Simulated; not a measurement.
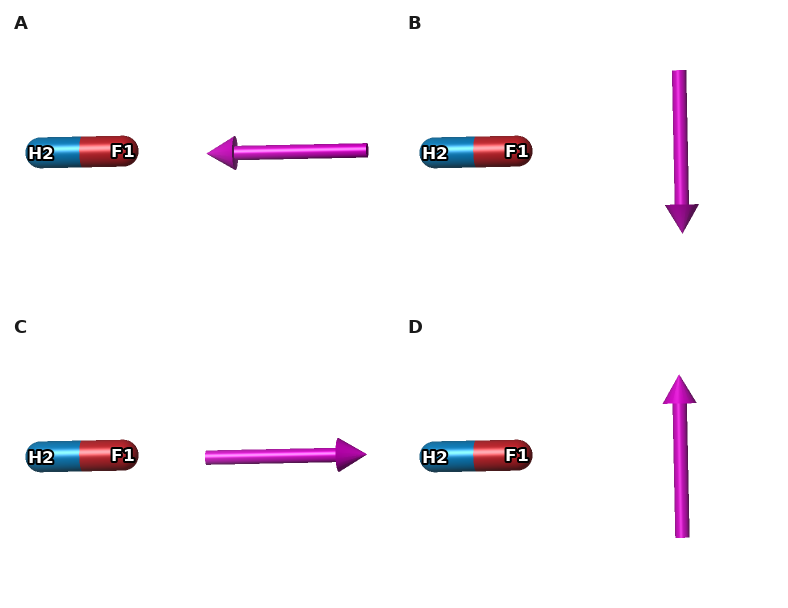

The same molecule four times, each with an arrow. The geometry was computed by an optimisation with PBE0-D4/def2-TZVP. Level of theory: RKS PBE0-D4/def2-TZVP.

**Which arrow points along the dipole moment, from the negative to the positive end?**

A. The dipole moment is 1.93 D; it points from the side of F1 to the side of H2 (the outermost atoms at the two ends).

The PBE0-D4/def2-TZVP vibrational analysis behind this (2 atoms in its input) took 0.65 s of wall time on 4 threads (processor not recorded). The program was a development build.
